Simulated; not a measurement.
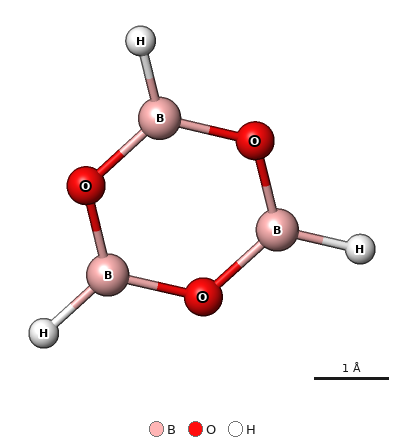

The input geometry (ball-and-stick view, seen at a tilt). Bond lengths as drawn: B–H 1.19 Å and B–O 1.37 Å.

# Run report: B3H3O3, geometry relaxation

System: B3H3O3, SMILES B1OBOBO1.
Method: PBE/def2-SVP, RKS.

The geometry comes from this level: PBE0-D4/def2-TZVP. Figures and captions count atoms from 1; the log counts them from 0 in places.

**The input**
```yaml
crystal:
  periodic: [false, false, false]
  atoms:
    - {symbol: B, position_ang: [1.301600, 0.115800, -0.424700]}
    - {symbol: O, position_ang: [0.612800, -1.053500, -0.624800]}
    - {symbol: B, position_ang: [-0.686900, -1.172700, -0.202300]}
    - {symbol: O, position_ang: [-1.297400, -0.115400, 0.423200]}
    - {symbol: B, position_ang: [-0.614800, 1.056900, 0.626900]}
    - {symbol: O, position_ang: [0.684600, 1.168900, 0.201600]}
    - {symbol: H, position_ang: [2.429300, 0.216200, -0.792600]}
    - {symbol: H, position_ang: [-1.281900, -2.188700, -0.377500]}
    - {symbol: H, position_ang: [-1.147300, 1.972500, 1.170100]}
basis:
  gaussian:
    orbitals: def2-SVP
hamiltonian:
  xc: pbe
relax:
  f_tol: 0.002
output: {orbitals: {seedname: orbitals}}
```

Run on 1 thread of Arm Neoverse V2, 24 GiB of memory available, shared host.

Run as:
```bash
dft run run.yaml --threads 1 --pin off --max-ram 3480MiB --events-out events.jsonl --progress --plain --runs-dir runs
```

**What the program printed**
```
The last accepted step is kept in runs//last_step.txt (removed where the run ends without a failure and the disk answers)
Functional definition: PBE
  name "PBE"
  parameter kappa = 0.804
  parameter beta = 0.06672455060314922
  exchange = pbe_x(kappa = kappa, mu = beta*pi^2/3)
  correlation = pbe_c(beta = beta)
1065 factors; their error is unknown
mean field evaluation 1: about -8201.3510 eV, gradient 7.1e1 eV
mean field evaluation 2: about -8174.9924 eV, gradient 1.4e2 eV
mean field evaluation 4: about -8210.1177 eV, gradient 1.6e0 eV
mean field evaluation 8: about -8210.0932 eV, gradient 4.9e-2 eV
mean field evaluation 16: about -8210.0932 eV, gradient 2.2e-6 eV
mean field -8210.09321529 eV, -301.7153606610 hartree, gradient 2.2e-6 eV, S^2 0.000000; 0 other end points of the search recorded, 0 dependent functions left out
the calculation of the forces begins
reference -8210.09325103 eV, -301.7153619744 hartree; 21, 21 occupied and 78, 78 virtual orbitals, 1065 factors
relax step   1: F+E_penalty+E_count = -8210.09321529 eV  Δ(F+E_penalty+E_count) = +0.000e0 eV  max|allowed force component| = 4.686e-1 eV/Å  Δτ_max = 0.0000 Å  (26 SCF iters, accepted)
these checks for a lower state are left out or cut short: starts, cluster_reference, orbital_swaps, neighbouring_geometries, increment
1065 factors; their error is unknown
mean field -8210.11988246 eV, -301.7163406612 hartree, gradient 2.5e-5 eV, S^2 0.000000; 0 other end points of the search recorded, 0 dependent functions left out
the calculation of the forces begins
reference -8210.11991831 eV, -301.7163419786 hartree; 21, 21 occupied and 78, 78 virtual orbitals, 1065 factors
relax step   2: F+E_penalty+E_count = -8210.11988246 eV  Δ(F+E_penalty+E_count) = -2.667e-2 eV  max|allowed force component| = 1.760e-1 eV/Å  Δτ_max = 0.0216 Å  (27 SCF iters, accepted)
these checks for a lower state are left out or cut short: starts, cluster_reference, orbital_swaps, neighbouring_geometries, increment
1065 factors; their error is unknown
mean field -8210.12179834 eV, -301.7164110687 hartree, gradient 2.7e-5 eV, S^2 0.000000; 0 other end points of the search recorded, 0 dependent functions left out
the calculation of the forces begins
reference -8210.12183423 eV, -301.7164123874 hartree; 21, 21 occupied and 78, 78 virtual orbitals, 1065 factors
relax step   3: F+E_penalty+E_count = -8210.12179834 eV  Δ(F+E_penalty+E_count) = -1.916e-3 eV  max|allowed force component| = 1.477e-1 eV/Å  Δτ_max = 0.0090 Å  (28 SCF iters, accepted)
these checks for a lower state are left out or cut short: starts, cluster_reference, orbital_swaps, neighbouring_geometries, increment
1065 factors; their error is unknown
mean field evaluation 32: about -8210.1543 eV, gradient 5.8e-4 eV
mean field -8210.12315584 eV, -301.7164609558 hartree, gradient 2.3e-5 eV, S^2 0.000000; 0 other end points of the search recorded, 0 dependent functions left out
the calculation of the forces begins
reference -8210.12319174 eV, -301.7164622750 hartree; 21, 21 occupied and 78, 78 virtual orbitals, 1065 factors
relax step   4: F+E_penalty+E_count = -8210.12315584 eV  Δ(F+E_penalty+E_count) = -1.357e-3 eV  max|allowed force component| = 3.760e-3 eV/Å  Δτ_max = 0.0043 Å  (28 SCF iters, accepted)
these checks for a lower state are left out or cut short: starts, cluster_reference, orbital_swaps, neighbouring_geometries, increment
1065 factors; their error is unknown
mean field -8210.12315591 eV, -301.7164609582 hartree, gradient 1.1e-5 eV, S^2 0.000000; 0 other end points of the search recorded, 0 dependent functions left out
the calculation of the forces begins
reference -8210.12319180 eV, -301.7164622774 hartree; 21, 21 occupied and 78, 78 virtual orbitals, 1065 factors
relax step   5: F+E_penalty+E_count = -8210.12315591 eV  Δ(F+E_penalty+E_count) = -6.596e-8 eV  max|allowed force component| = 3.501e-3 eV/Å  Δτ_max = 0.0001 Å  (17 SCF iters, accepted)
these checks for a lower state are left out or cut short: starts, cluster_reference, orbital_swaps, neighbouring_geometries, increment
1065 factors; their error is unknown
mean field -8210.12315047 eV, -301.7164607585 hartree, gradient 3.9e-5 eV, S^2 0.000000; 0 other end points of the search recorded, 0 dependent functions left out
the calculation of the forces begins
reference -8210.12318637 eV, -301.7164620777 hartree; 21, 21 occupied and 78, 78 virtual orbitals, 1065 factors
relax step   6: F+E_penalty+E_count = -8210.12315047 eV  Δ(F+E_penalty+E_count) = +5.435e-6 eV  max|allowed force component| = 9.982e-3 eV/Å  Δτ_max = 0.0012 Å  (19 SCF iters, rejected (line search))
these checks for a lower state are left out or cut short: starts, cluster_reference, orbital_swaps, neighbouring_geometries, increment
1065 factors; their error is unknown
mean field -8210.12315656 eV, -301.7164609821 hartree, gradient 1.8e-5 eV, S^2 0.000000; 0 other end points of the search recorded, 0 dependent functions left out
the calculation of the forces begins
reference -8210.12319245 eV, -301.7164623013 hartree; 21, 21 occupied and 78, 78 virtual orbitals, 1065 factors
relax step   7: F+E_penalty+E_count = -8210.12315656 eV  Δ(F+E_penalty+E_count) = -6.502e-7 eV  max|allowed force component| = 8.997e-5 eV/Å  Δτ_max = 0.0002 Å  (18 SCF iters, accepted)
1065 factors; their error is unknown
mean field evaluation 64: about -8210.1232 eV, gradient 1.8e-4 eV
```

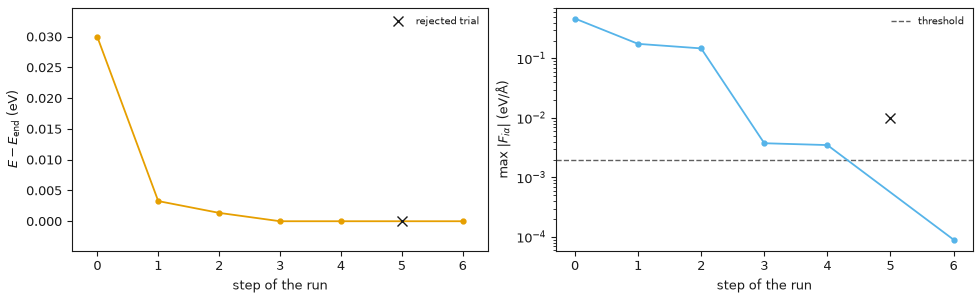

Progress of the relaxation, step by step (the first geometry is step 0 here and step 1 in the log).

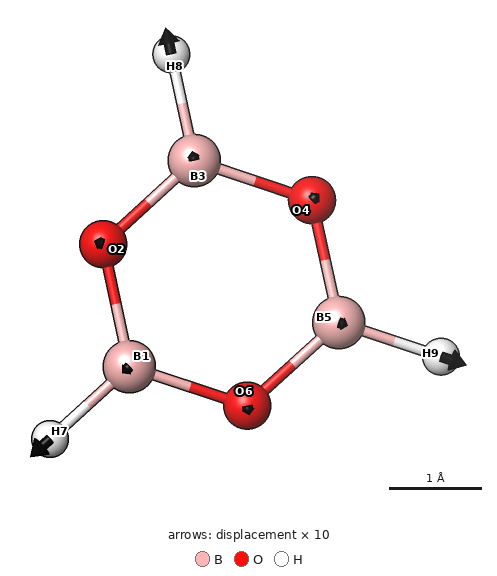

The starting structure with the displacements as black arrows, magnified 10 times (ball-and-stick view, seen at a tilt). The two geometries are laid on each other by the best rigid fit. The largest moves after the best rigid fit, 0.030 Å, are those of H7, H8 and H9. Largest moves by element: H 0.030 Å, O 0.011 Å, B 0.011 Å. Among the contacts that change: B1–H7 1.190 → 1.210 Å, B1–O2 1.372 → 1.383 Å. After 6 geometry steps the energy has fallen by 0.030 eV. Largest force component: 0.47 eV/Å at the start, under 0.0001 eV/Å at the end. The line search rejected the trial step at point 5 (counted from 0) and went back. (Atoms are counted from 1 in the order of the input.)

```
mean field -8210.12315656 eV, -301.7164609821 hartree, gradient 1.8e-5 eV, S^2 0.000000; 1 other end points of the search recorded, 0 dependent functions left out
the calculation of the forces begins
reference -8210.12319245 eV, -301.7164623013 hartree; 21, 21 occupied and 78, 78 virtual orbitals, 1065 factors
Total energy: -8210.12319245 eV, -301.7164623013 hartree
Atom 0 at     1.311880     0.116748    -0.428011 Å, force    -0.000066    -0.000090     0.000002 eV/Å
Atom 1 at     0.617619    -1.061815    -0.629837 Å, force     0.000082     0.000080    -0.000039 eV/Å
Atom 2 at    -0.692281    -1.181961    -0.203862 Å, force    -0.000041    -0.000013     0.000041 eV/Å
Atom 3 at    -1.307683    -0.116383     0.426654 Å, force    -0.000012    -0.000002    -0.000047 eV/Å
Atom 4 at    -0.619595     1.065213     0.631852 Å, force    -0.000018    -0.000027    -0.000019 eV/Å
Atom 5 at     0.690071     1.178193     0.203187 Å, force     0.000043    -0.000005    -0.000018 eV/Å
Atom 6 at     2.458094     0.218738    -0.801974 Å, force     0.000004     0.000020     0.000015 eV/Å
Atom 7 at    -1.297146    -2.214657    -0.382011 Å, force     0.000010     0.000019     0.000029 eV/Å
Atom 8 at    -1.160958     1.995923     1.183902 Å, force    -0.000002     0.000017     0.000036 eV/Å
Dipole moment:     0.000004     0.000003     0.000001 e Å
```

**Trajectory as extended XYZ (Å, eV, eV/Å), 7 frames, from step=1 to step=7**
```
9
Properties=species:S:1:pos:R:3:forces:R:3 step=1 energy=-8210.09322
B     1.3016    0.1158   -0.4247    0.0320   0.0050  -0.0088
O     0.6128   -1.0535   -0.6248    0.1949  -0.3386  -0.2007
B    -0.6869   -1.1727   -0.2023   -0.0149  -0.0273  -0.0043
O    -1.2974   -0.1154    0.4232   -0.4175  -0.0390   0.1351
B    -0.6148    1.0569    0.6269   -0.0126   0.0256   0.0147
O     0.6846    1.1689    0.2016    0.2204   0.3741   0.0636
H     2.4293    0.2162   -0.7926    0.4686   0.0417  -0.1531
H    -1.2819   -2.1887   -0.3775   -0.2484  -0.4235  -0.0731
H    -1.1473    1.9725    1.1701   -0.2224   0.3820   0.2266
9
Properties=species:S:1:pos:R:3:forces:R:3 step=2 energy=-8210.11988
B     1.3084    0.1164   -0.4268    0.0452   0.0054  -0.0152
O     0.6155   -1.0582   -0.6276    0.0822  -0.1431  -0.0839
B    -0.6905   -1.1789   -0.2033   -0.0234  -0.0402  -0.0080
O    -1.3032   -0.1159    0.4251   -0.1760  -0.0165   0.0576
B    -0.6180    1.0624    0.6302   -0.0205   0.0371   0.0214
O     0.6877    1.1741    0.2025    0.0929   0.1575   0.0273
H     2.4497    0.2180   -0.7993    0.1214   0.0106  -0.0394
H    -1.2927   -2.2071   -0.3807   -0.0643  -0.1098  -0.0186
H    -1.1570    1.9891    1.1799   -0.0577   0.0989   0.0587
9
Properties=species:S:1:pos:R:3:forces:R:3 step=3 energy=-8210.12180
B     1.3123    0.1170   -0.4284   -0.0972  -0.0161   0.0361
O     0.6195   -1.0651   -0.6315   -0.0666   0.1236   0.0653
B    -0.6926   -1.1822   -0.2042    0.0498   0.0831   0.0223
O    -1.3116   -0.1169    0.4283    0.1477   0.0166  -0.0519
B    -0.6198    1.0656    0.6320    0.0413  -0.0811  -0.0422
O     0.6922    1.1817    0.2040   -0.0761  -0.1282  -0.0261
H     2.4555    0.2185   -0.8011    0.0723   0.0074  -0.0249
H    -1.2958   -2.2123   -0.3817   -0.0378  -0.0635  -0.0126
H    -1.1598    1.9938    1.1825   -0.0334   0.0583   0.0340
9
Properties=species:S:1:pos:R:3:forces:R:3 step=4 energy=-8210.12316
B     1.3119    0.1167   -0.4280    0.0000   0.0006  -0.0011
O     0.6177   -1.0619   -0.6298   -0.0005   0.0006   0.0009
B    -0.6923   -1.1820   -0.2039   -0.0001   0.0007   0.0001
O    -1.3077   -0.1164    0.4267    0.0012  -0.0009   0.0007
B    -0.6195    1.0652    0.6321   -0.0004   0.0011  -0.0038
O     0.6901    1.1783    0.2031   -0.0003  -0.0016   0.0016
H     2.4581    0.2188   -0.8020   -0.0005  -0.0001   0.0005
H    -1.2972   -2.2146   -0.3821    0.0001   0.0003   0.0001
H    -1.1610    1.9960    1.1838    0.0005  -0.0007   0.0010
9
Properties=species:S:1:pos:R:3:forces:R:3 step=5 energy=-8210.12316
B     1.3119    0.1167   -0.4279   -0.0001   0.0004  -0.0010
O     0.6176   -1.0618   -0.6298   -0.0004   0.0006   0.0008
B    -0.6923   -1.1820   -0.2038   -0.0001   0.0007   0.0001
O    -1.3077   -0.1164    0.4267    0.0012  -0.0008   0.0006
B    -0.6195    1.0651    0.6321   -0.0005   0.0010  -0.0035
O     0.6901    1.1782    0.2032   -0.0002  -0.0014   0.0013
H     2.4581    0.2188   -0.8021   -0.0003  -0.0001   0.0005
H    -1.2972   -2.2146   -0.3821    0.0002   0.0002   0.0002
H    -1.1610    1.9960    1.1837    0.0004  -0.0005   0.0011
9
Properties=species:S:1:pos:R:3:forces:R:3 step=6 energy=-8210.12315 accepted=F
B     1.3118    0.1168   -0.4282    0.0017  -0.0008   0.0027
O     0.6176   -1.0618   -0.6299   -0.0003   0.0002  -0.0013
B    -0.6923   -1.1819   -0.2039    0.0001  -0.0004   0.0009
O    -1.3077   -0.1163    0.4264   -0.0019   0.0012  -0.0033
B    -0.6199    1.0655    0.6311    0.0042  -0.0034   0.0100
O     0.6899    1.1783    0.2028   -0.0018   0.0016  -0.0038
H     2.4583    0.2185   -0.8015   -0.0010   0.0005  -0.0008
H    -1.2970   -2.2148   -0.3817    0.0000   0.0002  -0.0003
H    -1.1607    1.9956    1.1848   -0.0009   0.0008  -0.0040
9
Properties=species:S:1:pos:R:3:forces:R:3 step=7 energy=-8210.12316
B     1.3119    0.1167   -0.4280   -0.0001  -0.0001   0.0000
O     0.6176   -1.0618   -0.6298    0.0001   0.0001   0.0000
B    -0.6923   -1.1820   -0.2039    0.0000   0.0000   0.0000
O    -1.3077   -0.1164    0.4267    0.0000   0.0000   0.0000
B    -0.6196    1.0652    0.6319    0.0000   0.0000   0.0000
O     0.6901    1.1782    0.2032    0.0000   0.0000   0.0000
H     2.4581    0.2187   -0.8020    0.0000   0.0000   0.0000
H    -1.2971   -2.2147   -0.3820    0.0000   0.0000   0.0000
H    -1.1610    1.9959    1.1839    0.0000   0.0000   0.0000
```

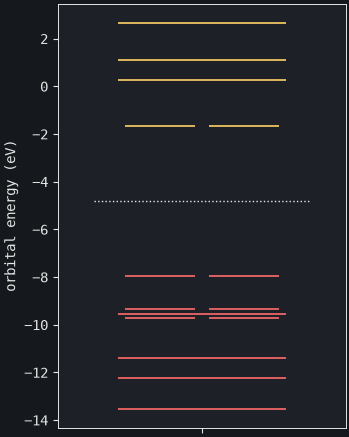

Orbital energies near the frontier; the dotted line parts filled from empty levels, and levels within 0.02 eV of each other stand side by side. Highest filled −7.97 eV, lowest empty −1.67 eV, 6.30 eV apart.

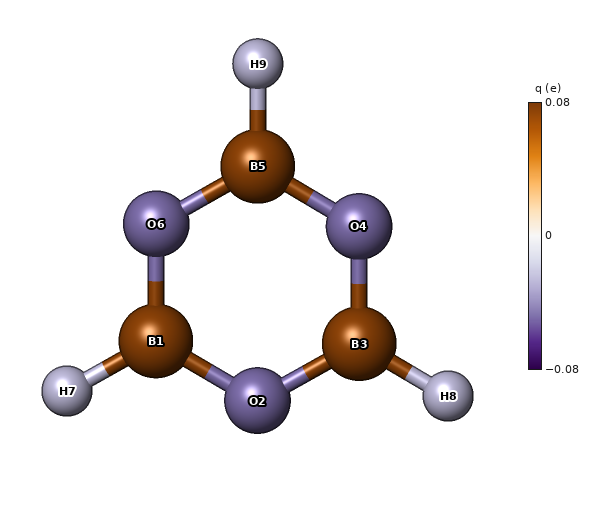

Mulliken charges, as the colour of each atom (ball-and-stick view, seen on its broad side; atoms are numbered from 1 in the order of the input). By element: B +0.08, O −0.05 and H −0.03 e.

**Key numbers**

| quantity | value |
| --- | --- |
| outcome | converged |
| total energy | −301.716462 hartree |
| basis functions | 99 |
| largest force | 0.000 eV/Å |
| SCF solution under orbital rotations | stable |
| HOMO | −7.97 eV |
| LUMO | −1.67 eV |
| dipole moment | 0.00 D |
| wall time | 22 s |
| peak memory | 0.12 GiB |
